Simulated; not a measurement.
# Transmission past a defect: armchair graphene nanoribbon (N = 9, H2 edges), B and N in place of neighbours C and C, part 2 of 4

What does the defect do to the conductance?

DFT PBE, plane waves, PAW; relaxation of a wire's period (the session's first sound run).

So far. Step 2 (Relaxation of atoms and period): The cell's length comes to 4.301 Å with spin left out.

**3. The wire at its relaxed period**

This step: DFT PBE, plane waves, PAW; channels and complex bands of a perfect wire.

At the relaxed period the Bloch states of the perfect wire are found at each energy: those that move forward count the open channels, and those that decay describe how a disturbance dies away inside the wire itself. An energy step of 0.035 eV is under the 0.039 eV that the program asks for its thermal average at 300 K.

File input.yaml:

```yaml
crystal:
  lattice:
    - [17.981, 0.0, 0.0]
    - [0.0, 8.76, 0.0]
    - [0.0, 0.0, 4.301190032]
  atoms:
    - { symbol: C, position: [0.221075502, 0.5, 0.989100468] }
    - { symbol: C, position: [0.36286923, 0.5, 0.998769312] }
    - { symbol: C, position: [0.5, 0.5, 0.001315477] }
    - { symbol: C, position: [0.63713077, 0.5, 0.998769312] }
    - { symbol: C, position: [0.778924498, 0.5, 0.989100468] }
    - { symbol: C, position: [0.221075502, 0.5, 0.344232866] }
    - { symbol: C, position: [0.36286923, 0.5, 0.334564022] }
    - { symbol: C, position: [0.5, 0.5, 0.332017856] }
    - { symbol: C, position: [0.63713077, 0.5, 0.334564022] }
    - { symbol: C, position: [0.778924498, 0.5, 0.344232866] }
    - { symbol: H, position: [0.189060182, 0.599147136, 0.427835106] }
    - { symbol: H, position: [0.189060182, 0.400852864, 0.427835106] }
    - { symbol: H, position: [0.810939818, 0.599147136, 0.427835106] }
    - { symbol: H, position: [0.810939818, 0.400852864, 0.427835106] }
    - { symbol: C, position: [0.295270406, 0.5, 0.505083069] }
    - { symbol: C, position: [0.43125806, 0.5, 0.499914847] }
    - { symbol: C, position: [0.56874194, 0.5, 0.499914847] }
    - { symbol: C, position: [0.704729594, 0.5, 0.505083069] }
    - { symbol: C, position: [0.295270406, 0.5, 0.828250265] }
    - { symbol: C, position: [0.43125806, 0.5, 0.833418486] }
    - { symbol: C, position: [0.56874194, 0.5, 0.833418486] }
    - { symbol: C, position: [0.704729594, 0.5, 0.828250265] }
    - { symbol: H, position: [0.189060182, 0.599147136, 0.905498227] }
    - { symbol: H, position: [0.189060182, 0.400852864, 0.905498227] }
    - { symbol: H, position: [0.810939818, 0.599147136, 0.905498227] }
    - { symbol: H, position: [0.810939818, 0.400852864, 0.905498227] }
kpoints:
  mp_grid: { grid: [1, 1, 19] }
scf:
  occupations: { method: fermi_dirac, width: 0.05 }
hamiltonian:
  xc: pbe
output:
  transmission:
    e_range: [-1.5, 1.5]
    de: 0.035
    kmesh: [1, 1]
    reduced_basis: true
    leads: [[0, 0]]
```

Launch:

```
> dft run input.yaml --threads 16 --pin off --max-ram 61440MiB --backend cuda --events-out ev --progress --plain --runs-dir out --max-vram 78GiB
```

Numbers of over 12 decimals in the logs are rounded to 6 here.

The program printed:

```text
[...]
GPU FFT provider: cuFFT
GPU libraries: cuBLAS 13.8.1, cuFFT 12.4.0, cuSOLVER 12.3.2
[...]
Crystal: 26 atoms, lattice volume = 677.496 Å³
Basis set: ecut = 420 eV, 13267 PW (Γ)
Bands: 66, of which v1, the nominal top of the filled ones, is band 40 counted from 1 (39 counted from 0)
Symmetry: 8 space group operations
[...]
k-points: 10 of 19
[...]
GPU buffer pool allocated for 225000 grid points (all kernels)
[...]
SCF iter   1: F=—  HF=-4644.560109 eV  |F-HF|=—  |Δ(HF+E_count)|=         —  Δρ=3.17e-3  dr2=2.35e-1  ethr=1.77e-3  ⟨swp⟩=8.5  Hψ=3714  notcnv=0  defer=142
[...]
SCF iter   8: F=-4644.487681 eV  HF=-4644.487681 eV  |F-HF|=1.12e-8  |Δ(HF+E_count)|=   7.43e-7  Δρ=3.61e-6  dr2=6.69e-8  ethr=1.25e-10  ⟨swp⟩=27.2  Hψ=5322  notcnv=0
SCF 1 converged in 8 iterations: F = -4644.487681 eV  dr2 = 6.69e-8
[...]
transmission: 6 of 6 steps passed
[...]
Second SCF, for the conductance: iteration 1, dr2 8.270e-8 eV
Second SCF, for the conductance: iteration 2, dr2 1.254e-8 eV
Second SCF, for the conductance: iteration 3, dr2 3.092e-9 eV
transmission: 6 of 6 steps passed
SCF converged after 8 iterations
Free energy (F): -4644.487681 eV
[...]
Internal energy: -4644.487681 eV  (E = F + TS)
E sigma→0 (E₀):  -4644.487681 eV
Entropy (-TS):   -0.000000 eV (-0.000 meV/atom)
Fermi energy:    -0.645223 eV
[...]
--- Band table (eV; the first three rows and the last of 10) ---
  k-point 0: bands = [... 36 lower, -3.2868, -2.7095, -1.6544, -1.3722, 0.0926, 0.1615, 0.8085, 1.2371, ... 22 higher]
  k-point 1: bands = [... 36 lower, -3.2725, -2.8158, -1.7946, -1.4310, 0.1436, 0.3118, 0.9373, 1.2584, ... 22 higher]
  k-point 2: bands = [... 36 lower, -3.2324, -3.0957, -2.1242, -1.5886, 0.2788, 0.6711, 1.2837, 1.3223, ... 22 higher]
  k-point 9: bands = [... 36 lower, -4.8775, -3.8973, -3.4504, -2.7699, 1.1098, 2.0647, 2.4052, 2.9250, ... 22 higher]
--- Transmission ---
  basis      : 1377 plane waves across, 6 finite elements along
  points     : 1, standing for a mesh of 1 x 1
  on the GPU : 1 of these points
  filling    : by a second SCF (3 iterations) under fermi_dirac of width 0.025852 eV on a mesh of 1 x 1 x 32, whose Fermi level is -0.641220 eV
  energies   : 86 from -1.500000 to 1.475000 eV about the Fermi level, 0.035000 eV apart; the leads are filled to 0.000000 eV, and channels, transmission and decay are at 0.005000 eV
  crystal 0  : C18H8, at the sites [0, 0], period 4.3012 Å: whole cells are its period
    offset         : up to 0.0000 Å between an atom of the period and one for which it stands
    filled         : 0.8 meV over the level at which it is neutral
    channels       : 0.000000e0 a spin
    conductance    : 5.0819e1 S/m² at 300 K; may be off by some 0.0 % by where its bands' edges are placed, 0.0 % from the distance to neutral
    slowest decay  : 0.1288 /Å at (0.0000, 0.0000)
```

Wall time 5.1 min (1 × NVIDIA GB200 with 16 threads of Arm Neoverse V2, shared host); peak memory 20 GiB.

In the SCF lines HF is the Harris–Foulkes energy and dr2 the Hartree energy of the density residual, in eV; the loop may stop once dr2 is under the threshold and the program's other checks hold. Hψ counts applications of the Hamiltonian.

Numbers from this step:

* channels of the lower lead: 0
* conductance of the lead as this run defines it: 1.03e-12 G₀
* slowest decay in the lead, at its filling level: 0.1288 Å⁻¹
* band gap on the path through both edges: 1.465 eV

Table of open channels of the lead, one spin by energy, zero at the Fermi level:

| energy (eV) | open channels of the lead, one spin |
| --- | --- |
| -1.5000 | 2 |
| -1.2550 | 2 |
| -1.0100 | 1 |
| -0.7650 | 1 |
| -0.4850 | 0 |
| -0.2400 | 0 |
| 0.0050 | 0 |
| 0.2500 | 0 |
| 0.4950 | 0 |
| 0.7400 | 1 |
| 0.9850 | 2 |
| 1.2650 | 2 |

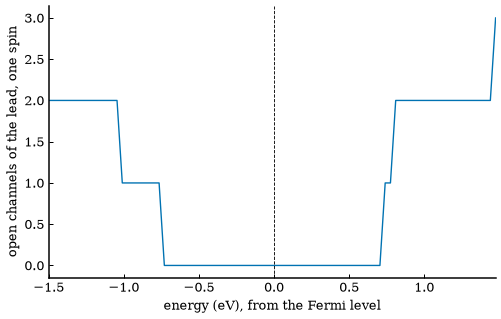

Open channels of the lead, one spin against energy.

The slowest values at each energy, most degenerate partners merged, listed up to 1.5 1/Å. Im kz of the slowest decaying states against energy, zero at the Fermi level:

| energy (eV) | decay 1 (Å⁻¹) | decay 2 (Å⁻¹) | decay 3 (Å⁻¹) | decay 4 (Å⁻¹) |
| --- | --- | --- | --- | --- |
| -1.5000 | 0.157 | 0.397 | 0.434 | 0.446 |
| -1.2550 | 0.178 | 0.432 | 0.449 | 0.465 |
| -1.0100 | 0.0126 | 0.192 | 0.453 | 0.462 |
| -0.7650 | 0.0907 | 0.201 | 0.463 | 0.473 |
| -0.4850 | 0.119 | 0.143 | 0.205 | 0.466 |
| -0.2400 | 0.129 | 0.183 | 0.205 | 0.461 |
| 0.0050 | 0.129 | 0.197 | 0.200 | 0.450 |
| 0.2500 | 0.119 | 0.188 | 0.192 | 0.434 |
| 0.4950 | 0.0966 | 0.148 | 0.179 | 0.411 |
| 0.7400 | 0.0466 | 0.161 | 0.382 | 0.505 |
| 0.9850 | 0.135 | 0.344 | 0.501 | 0.505 |
| 1.2650 | 0.0883 | 0.284 | 0.414 | 0.496 |

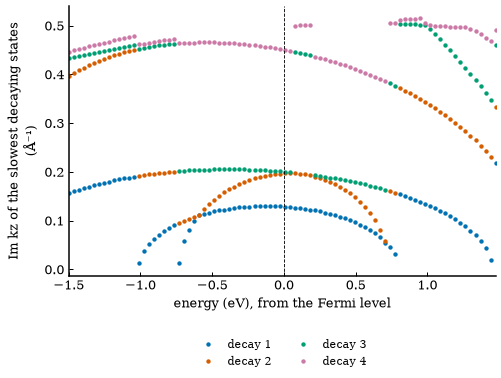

Im kz of the slowest decaying states, plotted against energy.

By hand: a barrier of this wire, of length L, would pass T ∝ exp(−2κL) at this energy; with κ = 0.129 Å⁻¹ one decade takes ln 10 / (2κ) = 8.94 Å.

At the computed energy nearest the Fermi level there are 0 channels a spin, and the thermal average gives 1.0e-12 G₀; the gap is 1.46 eV.

(Continued in part 3 of 4.)

[Logs are printed without paths, hosts, clocks, repeated set-up lines and the standing remarks that a program may print on its own settings, such as how far it seeks lower states.]

[Hosts, paths, dates, database ids (printed as entryN), source tags and the programs' standing remarks are cut or masked in the printed files.]
